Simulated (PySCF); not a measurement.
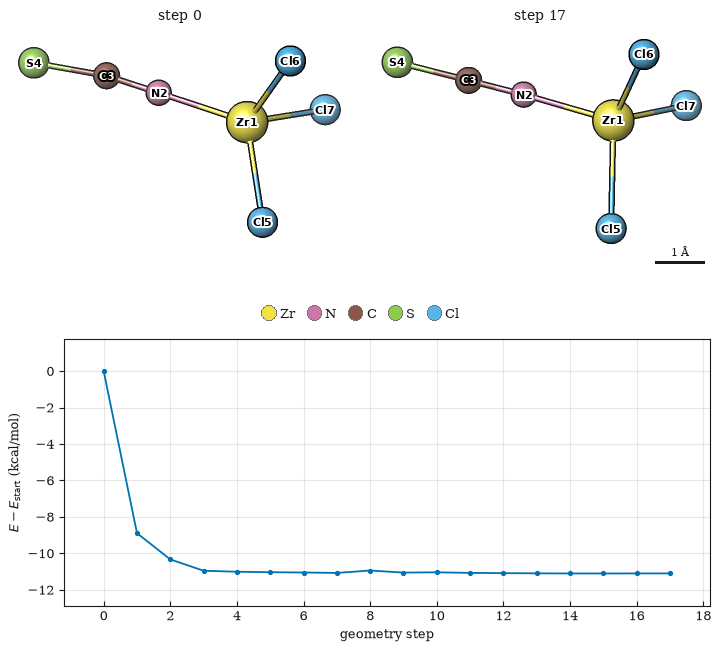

First and last geometry of a relaxation of ZrCNSCl₃, with the history of the run. A ball-and-stick model, seen from a free direction.

The start comes from GFN2-xTB. Its atoms were then displaced at random by about 0.03 Å.

Theory: PySCF 2.14.0, density-fitted response routines, PBE0-D3(BJ)/def2-SVP geometry optimisation, gas phase. 

### Read the history and describe the run.

It converged. The atom that moves furthest after the best rigid fit is Cl5 (0.27 Å). Largest moves by element: Cl 0.27 Å, Zr 0.15 Å, C 0.11 Å, N 0.11 Å, S 0.10 Å. Among the contacts that change: Zr1–Cl5 2.219 → 2.331 Å, Zr1–Cl7 2.227 → 2.329 Å, Zr1–Cl6 2.375 → 2.324 Å, N2–C3 1.181 → 1.209 Å. Among the angles between lasting bonds that change: N2–Zr1–Cl5 120.1° → 108.7°, Cl5–Zr1–Cl6 100.9° → 110.2°, Cl6–Zr1–Cl7 100.5° → 108.6°. The energy falls by 11.1 kcal/mol in 17 geometry steps. The run took 2.9 min on 1 thread of AMD EPYC 7B13 (shared host).

```json
{"step": "0", "E − E(0), kcal/mol": "0.00"}
{"step": "1", "E − E(0), kcal/mol": "-8.89"}
{"step": "2", "E − E(0), kcal/mol": "-10.33"}
{"step": "3", "E − E(0), kcal/mol": "-10.95"}
{"step": "4", "E − E(0), kcal/mol": "-11.01"}
{"step": "5", "E − E(0), kcal/mol": "-11.03"}
{"step": "6", "E − E(0), kcal/mol": "-11.05"}
{"step": "7", "E − E(0), kcal/mol": "-11.07"}
{"step": "8", "E − E(0), kcal/mol": "-10.94"}
{"step": "9", "E − E(0), kcal/mol": "-11.05"}
{"step": "10", "E − E(0), kcal/mol": "-11.04"}
{"step": "11", "E − E(0), kcal/mol": "-11.07"}
{"step": "12", "E − E(0), kcal/mol": "-11.08"}
{"step": "13", "E − E(0), kcal/mol": "-11.10"}
{"step": "14", "E − E(0), kcal/mol": "-11.10"}
{"step": "15", "E − E(0), kcal/mol": "-11.10"}
{"step": "16", "E − E(0), kcal/mol": "-11.10"}
{"step": "17", "E − E(0), kcal/mol": "-11.10"}
```
